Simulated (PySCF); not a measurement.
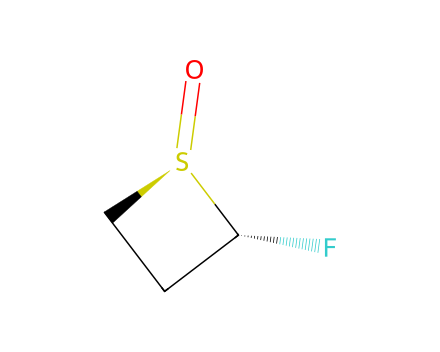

Figure made from data computed with PySCF.

A structural formula.

Give its SMILES.

Answer. O=[S@@]1CC[C@H]1F

Give the formula, hydrogens included.

Answer. C3H5FOS.

An optimisation with PBE0-D3(BJ)/def2-SVP gave a structure of which point group?

Answer. C1.

Cost: the PBE0-D3(BJ)/def2-SVP geometry optimisation behind this (11 atoms in its input) took 45 s of wall time on one thread (processor not recorded).
